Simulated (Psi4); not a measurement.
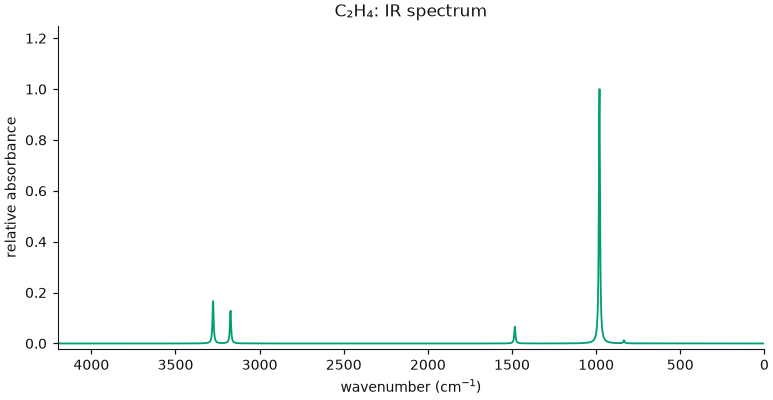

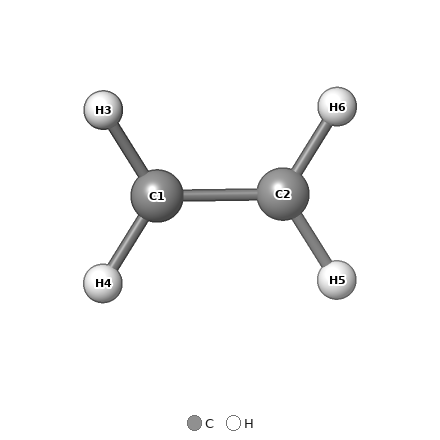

Infrared spectrum of C₂H₄, SMILES C=C. Unscaled harmonic wavenumbers and double-harmonic intensities, PBE0/6-31+G(d) in Psi4, at a geometry relaxed at this level, isolated molecule. Lorentzian lines of 8 cm⁻¹ full width. Close modes add up in the curve.

**Which lines are the most intense?**

980.3 cm⁻¹ (133.0 km/mol), 3276.7 cm⁻¹ (22.6 km/mol) and 3173.0 cm⁻¹ (17.1 km/mol).

**List the modes.**

| cm⁻¹ | km/mol |
| --- | --- |
| 834.5 | 1.6 |
| 972.3 | 0.0 |
| 980.3 | 133.0 |
| 1063.1 | 0.0 |
| 1243.9 | 0.0 |
| 1394.0 | 0.0 |
| 1483.0 | 9.0 |
| 1717.8 | 0.0 |
| 3173.0 | 17.1 |
| 3189.5 | 0.0 |
| 3250.8 | 0.0 |
| 3276.7 | 22.6 |

Caveats: double-zeta basis.

Timing: the Psi4 run behind this (6 atoms in its input) took 65 s of wall time on one thread of Intel Xeon 6975P-C (Granite Rapids). The host was shared with other jobs, which can slow a run.
